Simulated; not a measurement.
# ScGaN: single-point calculation

System: ScGaN (3 atoms in the cell).
Method: DFT PBE, scalar-relativistic, plane waves, PAW, spin-polarised.

The structure was made by a generator, so it may or may not be a known phase. Figures and captions count atoms from 1; the log counts them from 0 in places.

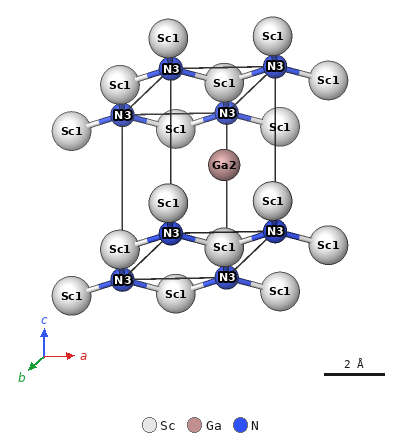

Figure 1. The structure (ball-and-stick view of the cell of the calculation, seen at an oblique angle; neighbours outside the cell are drawn fainter; atoms are numbered from 1 in the order of the input).

### Input
```yaml
crystal:
  lattice:
    - [3.47971259, 0.0, 0.0]
    - [-1.739856295, 3.0135195008, 0.0]
    - [0.0, 0.0, 6.3470731714]
  atoms:
    - { symbol: Sc, position: [0.6666666667, 0.3333333333, 0.0] }
    - { symbol: Ga, position: [0.6666666667, 0.3333333333, 0.5] }
    - { symbol: "N", position: [0.0, 0.0, 0.0], spin: 1.0 }
basis:
  ecutwfc: 420
kpoints:
  mp_grid: { grid: [6, 6, 4] }
hamiltonian:
  xc: pbe
scf:
  occupations: { method: gaussian, width: 0.1 }
  lower_state_search: "off"
output:
  forces: true
  stress: true
  eigenvalues: true
  populations: true
magnetization:
  spin_polarized: true
```

Launch command:
```bash
dft run input.yaml --threads 1 --pin off --max-ram 2560MiB --backend cpu --events-out ev --progress --plain --runs-dir out
```

### The program's output
```
Engine: dft, x86_64-unknown-linux-gnu
Pseudopotentials: kind: paw
Pseudopotential: Sc, paw, valence charge 11, recommended cutoff 420 eV (normal), Sc.paw
Pseudopotential: Ga, paw, valence charge 13, recommended cutoff 420 eV (normal), Ga.paw
Pseudopotential: N, paw, valence charge 5, recommended cutoff 420 eV (normal), N.paw
Functional definition: PBE
  parameter kappa = 0.804
  parameter beta = 0.06672455060314922
  exchange = pbe_x(kappa = kappa, mu = beta*pi^2/3)
  correlation = pbe_c(beta = beta)
Crystal: 3 atoms, lattice volume = 66.557 Å³
Basis set: ecut = 420 eV, 1311 PW (Γ), exchange–correlation on 48×48×90 points (8 copies of the dense FFT grid, shifted against one another)
Bands: 19, of which v1, the nominal top of the filled ones, is band 15 counted from 1 (14 counted from 0)
Symmetry: 12 space group operations
Space group: P-6m2 (ITA 187), of the structure as read, at distance tolerance 4.1e-5 Å
Magnetic group: BNS 187.209 (UNI 1439), of the structure as read, at distance tolerance 4.1e-5 Å
k-points: 21 of 144 (time reversal used)
Non-local potential: Sc, projectors of the file, l = 0: 3, l = 1: 2, l = 2: 3, l = 3: 1
Non-local potential: Ga, projectors of the file, l = 0: 2, l = 1: 2, l = 2: 3, l = 3: 1
Non-local potential: N, projectors of the file, l = 0: 2, l = 1: 2, l = 2: 1
PAW form: soft (Blöchl's): semilocal exchange-correlation on the pseudo side does not see the compensation charge
PAW one-centre angular grid: Sc, 590 points (default); XC on 64 Gauss nodes
PAW one-centre angular grid: Ga, 590 points (default); XC on 64 Gauss nodes
PAW one-centre angular grid: N, 110 points (default); XC on 64 Gauss nodes
Initial density: superposition of atomic densities (chi_scale 0.1, normalization cell, long waves kept (reshape's long-wave potential 0.05 eV rms))
Starting moments: Σ|m| = 1 μB on 1 of 3 sites
Initial wavefunctions: pseudopotential atomic-orbital guess
Functional: x = pbe(κ = 0.804, μ = 0.2195149727645171), c = pbe(β = 0.06672455060314922)
SCF iter   1: F=—  HF=-6306.173711 eV  |F-HF|=—  |Δ(HF+E_count)|=         —  Δρ=5.83e-2 (↑2.10e-2 ↓5.83e-2)  dr2=1.07e1  dr2_m=3.44e-1  M=0.078 μB ∫|m|=0.299 μB  β_m=0.30  ethr=3.10e-3  ⟨swp⟩=4.6  Hψ=3113  notcnv=0
preconditioner: auto → Kerker (q_TF=auto, 2.376 Å⁻¹)  [metal: Δε(μ)=0.028 eV  Ē_g=11.228 eV  σ=0.100 eV  W_gap=0.16  n_scr=22 (ndim 8)  ℏωp=20.9 eV  f_vac=0.000  D(μ)=2.08/eV (n_scr^D=22)]
spin=Collinear: Kerker preconditioning applied to the charge; magnetization (m = ρ↑ − ρ↓) channel mixes plain (no charge-response kernel on spin).
SCF iter   2: F=—  HF=-6305.057373 eV  |F-HF|=—  |Δ(HF+E_count)|=    1.12e0  Δρ=3.62e-2 (↑1.73e-2 ↓3.62e-2)  dr2=5.37e0  dr2_m=1.84e-1  M=0.068 μB ∫|m|=0.247 μB  β_m=0.30  ethr=3.10e-3  ⟨swp⟩=2.0  Hψ=1629  notcnv=0  defer=8
SCF iter   3: F=—  HF=-6304.150819 eV  |F-HF|=—  |Δ(HF+E_count)|=   9.07e-1  Δρ=2.17e-2 (↑2.17e-2 ↓1.44e-2)  dr2=7.47e-1  dr2_m=9.63e-2  M=0.137 μB ∫|m|=0.273 μB  β_m=0.30  ethr=3.10e-3  ⟨swp⟩=2.7  Hψ=1675  notcnv=0  defer=8
SCF iter   4: F=—  HF=-6304.021200 eV  |F-HF|=—  |Δ(HF+E_count)|=   1.30e-1  Δρ=1.18e-2 (↑1.04e-2 ↓1.18e-2)  dr2=2.69e-1  dr2_m=5.27e-2  M=0.155 μB ∫|m|=0.253 μB  β_m=0.30  ethr=2.57e-3  ⟨swp⟩=2.0  Hψ=1282  notcnv=0  defer=8
SCF iter   5: F=—  HF=-6303.974207 eV  |F-HF|=—  |Δ(HF+E_count)|=   4.70e-2  Δρ=1.03e-2 (↑1.03e-2 ↓6.58e-3)  dr2=5.42e-2  dr2_m=3.38e-2  M=0.090 μB ∫|m|=0.195 μB  β_m=0.30  ethr=9.27e-4  ⟨swp⟩=2.7  Hψ=1199  notcnv=0  defer=8
SCF iter   6: F=—  HF=-6303.977650 eV  |F-HF|=—  |Δ(HF+E_count)|=   3.44e-3  Δρ=7.36e-3 (↑5.07e-3 ↓7.36e-3)  dr2=1.66e-2  dr2_m=2.05e-2  M=0.091 μB ∫|m|=0.172 μB  β_m=0.30  ethr=1.87e-4  ⟨swp⟩=2.1  Hψ=1534  notcnv=0  defer=8
SCF iter   7: F=—  HF=-6303.985830 eV  |F-HF|=—  |Δ(HF+E_count)|=   8.18e-3  Δρ=6.37e-3 (↑6.37e-3 ↓3.38e-3)  dr2=1.43e-2  dr2_m=1.32e-2  M=0.077 μB ∫|m|=0.148 μB  β_m=0.30  ethr=5.72e-5  ⟨swp⟩=2.1  Hψ=1226  notcnv=0  defer=8
Mixer restart at iter 7: flushing history
spin-set hold released at iteration 7 (site moments contracting): the magnetisation degrees of freedom join the quasi-Newton model from the next iteration; the mixer history was flushed
SCF iter   8: F=—  HF=-6303.987555 eV  |F-HF|=—  |Δ(HF+E_count)|=   1.72e-3  Δρ=4.14e-3 (↑4.14e-3 ↓3.46e-3)  dr2=2.30e-3  dr2_m=8.39e-3  M=0.072 μB ∫|m|=0.131 μB  β_m=0.56  ethr=4.92e-5  ⟨swp⟩=1.8  Hψ=928  notcnv=0  defer=8
SCF iter   9: F=—  HF=-6303.993201 eV  |F-HF|=—  |Δ(HF+E_count)|=   5.65e-3  Δρ=2.19e-3 (↑2.19e-3 ↓1.24e-3)  dr2=1.26e-3  dr2_m=1.74e-3  M=0.056 μB ∫|m|=0.085 μB  β_m=0.67  ethr=7.94e-6  ⟨swp⟩=2.0  Hψ=1022  notcnv=0  defer=8
SCF iter  10: F=—  HF=-6303.994693 eV  |F-HF|=—  |Δ(HF+E_count)|=   1.49e-3  Δρ=3.33e-4 (↑2.89e-4 ↓3.33e-4)  dr2=4.45e-5  dr2_m=5.27e-5  M=0.039 μB ∫|m|=0.044 μB  β_m=0.83  ethr=4.33e-6  ⟨swp⟩=2.0  Hψ=1028  notcnv=0  defer=8
SCF iter  11: F=—  HF=-6303.994953 eV  |F-HF|=—  |Δ(HF+E_count)|=   2.59e-4  Δρ=1.23e-4 (↑1.17e-4 ↓1.23e-4)  dr2=8.23e-6  dr2_m=7.61e-6  M=0.029 μB ∫|m|=0.030 μB  β_m=0.92  ethr=1.53e-7  ⟨swp⟩=2.5  Hψ=1382  notcnv=0  defer=8
SCF iter  12: F=—  HF=-6303.995001 eV  |F-HF|=—  |Δ(HF+E_count)|=   4.88e-5  Δρ=8.51e-5 (↑8.51e-5 ↓7.59e-5)  dr2=2.74e-6  dr2_m=3.01e-6  M=0.021 μB ∫|m|=0.021 μB  β_m=0.84  ethr=2.84e-8  ⟨swp⟩=2.0  Hψ=1241  notcnv=0  defer=8
SCF iter  13: F=—  HF=-6303.995020 eV  |F-HF|=—  |Δ(HF+E_count)|=   1.88e-5  Δρ=5.19e-5 (↑5.19e-5 ↓5.07e-5)  dr2=2.86e-7  dr2_m=1.57e-6  M=0.015 μB ∫|m|=0.016 μB  β_m=0.92  ethr=9.46e-9  ⟨swp⟩=2.0  Hψ=1242  notcnv=0  defer=8
SCF iter  14: F=—  HF=-6303.995041 eV  |F-HF|=—  |Δ(HF+E_count)|=   2.07e-5  Δρ=2.42e-5 (↑2.42e-5 ↓2.38e-5)  dr2=1.27e-7  dr2_m=3.36e-7  M=0.007 μB ∫|m|=0.007 μB  β_m=0.96  ethr=3.45e-10  ⟨swp⟩=7.6  Hψ=4270  notcnv=0
iter 15 did not close the SCF: its close was put off for a magnetic moment that had not settled (scf_convergence_deferred on its scf_iter line)
SCF iter  15: F=-6303.995046 eV  HF=-6303.995046 eV  |F-HF|=4.48e-8  |Δ(HF+E_count)|=   5.50e-6  Δρ=7.60e-6 (↑7.60e-6 ↓6.63e-6)  dr2=7.36e-8  dr2_m=2.43e-8  M=0.002 μB ∫|m|=0.002 μB  β_m=0.98  ethr=3.45e-10  ⟨swp⟩=6.8  Hψ=3575  notcnv=0
iter 16 did not close the SCF: its close was put off for a magnetic moment that had not settled (scf_convergence_deferred on its scf_iter line)
SCF iter  16: F=-6303.995047 eV  HF=-6303.995047 eV  |F-HF|=3.28e-9  |Δ(HF+E_count)|=   3.14e-7  Δρ=1.93e-6 (↑1.93e-6 ↓1.92e-6)  dr2=9.70e-9  dr2_m=1.62e-9  M=0.000 μB ∫|m|=0.000 μB  β_m=0.99  ethr=2.54e-10  ⟨swp⟩=2.2  Hψ=2831  notcnv=0
SCF iter  17: F=-6303.995047 eV  HF=-6303.995047 eV  |F-HF|=1.78e-9  |Δ(HF+E_count)|=   4.09e-9  Δρ=6.71e-7 (↑6.71e-7 ↓6.06e-7)  dr2=2.16e-9  dr2_m=1.70e-11  M=-0.000 μB ∫|m|=0.000 μB  ethr=3.34e-11  ⟨swp⟩=1.5  Hψ=2274  notcnv=0
WARN: the starting moments were not kept: the SCF closed with an absolute magnetisation of 2.1e-5 μB, where they sum to 1 μB in size (1 site). That is at most 0.1 of that sum. Measured as dr2_m measures the in/out step, that magnetisation stands 3.6e-11 eV from none, at or under the dr2_threshold of 1.0e-7 eV: it is no larger than a step whose dr2_m would equal this threshold. The system may hold no moment; this SCF shows only that its start led to no more than that. To try another start: raise the starting moments (crystal.atoms[].spin, magnetization.per_species, magnetization.initial_magnetization, or on a non-collinear deck that types none of these the spinor_matrix: blocks that start its atoms; where the total moment is fixed, keep their sum and leave initial_magnetization as it is; typed ones take the place of any that the run laid by itself, positive ones on a crystal's lanthanoids without a Hubbard term where scf.initial_density.shell_occupations: [] is typed) or, if the notice of its spin-set hold's release reads "site moments contracting" or "site moments show no strong build", lengthen the hold (scf.mixing.spin_hold: { on: { confirm: 4 } }). Each may lead to a state that holds a moment. A second SCF, from the converged charge density, with the starting moments and any scf.initial_density.shell_occupations laid on it anew, would have followed, and was not run: the deck does not ask for one (magnetization.retry_lost_moments is false, the default). To let it run, set magnetization.retry_lost_moments: true and run the deck again, where that key's refused combinations let it; where memory then withholds it, that run's warning says so.
SCF 1 converged in 17 iterations: F = -6303.995047 eV  dr2 = 2.16e-9
  greatest PAW one-centre occupation: 0.998 electrons in one spin orbital (limit 2), on the Sc atom at site 0 (counted from 0), in its partial waves of l = 0
```

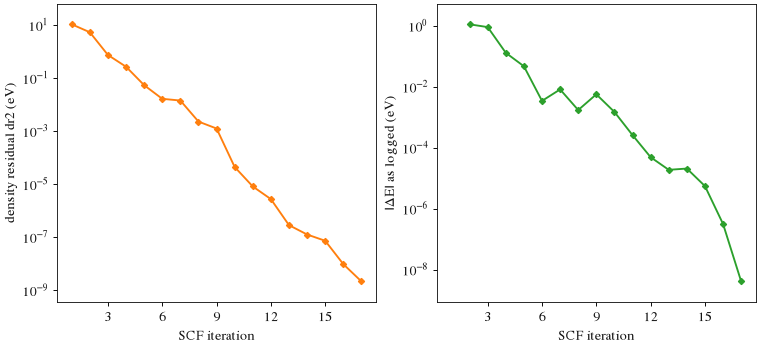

Figure 2. Convergence of the self-consistent field: density residual dr2 and size of the energy change against the SCF iteration. The residual falls at every step.

```
SCF converged after 17 iterations
Magnetization: -0.0000 μB (14.5000 up, 14.5000 down)
Absolute magnetization: 0.0000 μB (∫|ρ↑−ρ↓|, with the PAW one-centre terms)
Spin contamination: 0.0000 ħ² per cell (⟨S²⟩ above its minimum at these occupations)
Per-site moments (μB) at R_I (Å): [(-3.545219863198705e-7, 0.8287178627211749), (-8.227506892107047e-6, 1.30908384160125), (-1.748412054425348e-6, 0.8287178627211749)]
Free energy (F): -6303.995047 eV
Harris-Foulkes:  -6303.995047 eV  (|F-HF|=1.78e-9)
Internal energy: -6303.986752 eV  (E = F + TS)
E sigma→0 (E₀):  -6303.990899 eV
Entropy (-TS):   -0.008295 eV (-2.765 meV/atom)
Fermi energy:    5.800696 eV
--- Per-component energies (eV) ---
  E_band       = -288.452032
  E_kinetic    = 504.948585
  E_local      = -3375.011712  (includes V_loc(G=0)·N_el)
  E_nonlocal   = 548.115511
  E_hartree    = 1416.267646
  E_xc         = -233.065118
  E_vxc        = -262.314176  (∫ρ·V_xc dr)
  E_paw        = -3065.803376  (= ΣΔE_a)
  E_vpaw       = -536.725669  (= ΣTr[D̂ρ^β])
  E_aug_tail   = 0.000026  (compensation charges beyond the density's cutoff)
  E_ewald      = -2099.438314
  E_smearing   = -0.008295  (= −TS)
  E_closure    = 0.000000  (closes the sum)
  Σ components = -6303.995047   (vs F -6303.995047, Δ=0.00e0)
--- Forces (eV/Å), atoms counted from 1 ---
  atom   1  Sc     0.00000000     0.00000000    -0.00000000
  atom   2  Ga     0.00000000     0.00000000    -0.00000000
  atom   3  N      0.00000000    -0.00000000     0.00000000
  max |Σ_I F_I| component: 1.06e-16 eV/Å
--- Stress (GPa, compression-positive) ---
        0.021035      -0.000000       0.000000
        0.000000       0.021035       0.000000
        0.000000       0.000000       0.174683
  P = ⅓ Tr σ = 0.0723 GPa (0.723 kbar)
--- Band table (eV; the first three rows and the last of 42) ---
  k-point 0 ↑: bands = ["-42.4361", "-21.3605", "-20.9340", "-20.9340", "-9.3418", "-9.2667", "-9.2667", "-9.2541", "-9.2541", "-6.9631", "-1.3086", "3.0971", "3.2079", "3.2079", "7.3281", "8.3473", "9.5622", "9.5622", "11.0516"]
  k-point 1 ↑: bands = ["-42.4361", "-21.3607", "-20.9340", "-20.9340", "-9.3404", "-9.2667", "-9.2667", "-9.2541", "-9.2541", "-6.9587", "-1.3415", "3.2081", "3.2081", "3.4369", "5.8981", "9.5185", "9.5185", "9.9110", "11.2725"]
  k-point 2 ↑: bands = ["-42.4360", "-21.3610", "-20.9340", "-20.9340", "-9.3390", "-9.2666", "-9.2666", "-9.2541", "-9.2541", "-6.9543", "-1.3735", "3.2087", "3.2087", "4.2015", "4.6480", "9.4772", "9.4772", "10.5869", "12.8485"]
  k-point 20 ↓: bands = ["-42.4069", "-21.3280", "-21.2188", "-21.0965", "-9.3016", "-9.2886", "-9.2884", "-9.2285", "-9.2282", "-5.9551", "1.9787", "3.5417", "3.8356", "4.5569", "5.5647", "6.4860", "6.6426", "8.0793", "8.7789"]
--- Löwdin populations: 3 sites ---
  site symbol       q [e]    m [muB]
     0     Sc     10.0511    -0.0000
     1     Ga     13.0668    -0.0000
     2      N      5.8195    -0.0000
  spilling = 0.002156 (of n_electrons = 29.000000)
```

### File populations.tsv
```
# site	symbol	l	j	q_up	q_dn
# orbitals = lowdin
# n_electrons = 29.000000
# spilling = 0.002156
0	Sc	0_3S	-	0.977284	0.977284
0	Sc	0_4S	-	0.204770	0.204770
0	Sc	1_3P	-	2.988823	2.988823
0	Sc	2_3D	-	0.854685	0.854686
1	Ga	0_4S	-	0.829640	0.829640
1	Ga	1_4P	-	0.705606	0.705623
1	Ga	2_3D	-	4.998166	4.998166
2	N	0_2S	-	0.804505	0.804505
2	N	1_2P	-	2.105249	2.105251
```

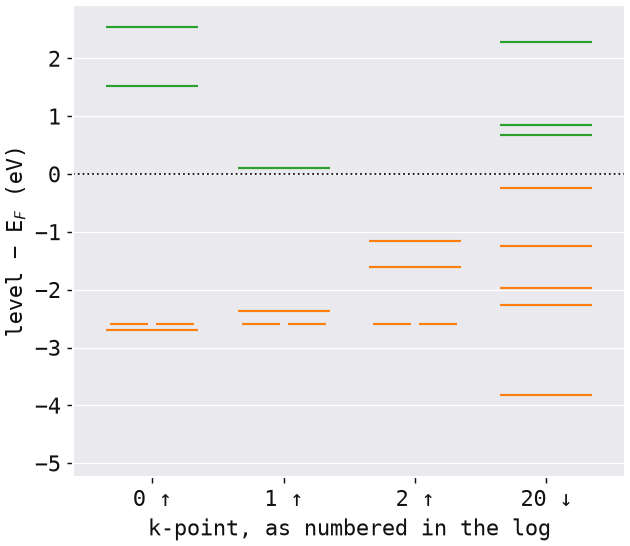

Figure 3. Kohn–Sham levels near the Fermi level (dotted) at the few k-points that the log prints; levels within 0.02 eV of each other stand side by side. The system is metallic on the full mesh.

### Key numbers

| quantity | value |
| --- | --- |
| outcome | converged |
| space group (tolerance 0.01 Å) | P-6m2 (187) |
| electrons treated | 29 |
| free energy | −6303.9950 eV |
| Fermi energy | 5.801 eV |
| gap on the k-point mesh | none (metallic) |
| net moment of the cell | 0.00 μB |
| integrated absolute moment | 0.00 μB |
| pressure | 0.07 GPa |
| largest force (length of the vector) | under 0.001 eV/Å |
| hardware | 1 thread of AMD EPYC (Zen 3), 189 GiB of memory available, shared host |
| wall time | 18 s |
| peak memory | 0.4 GiB |

Warnings of the run: some starting moments were not kept.
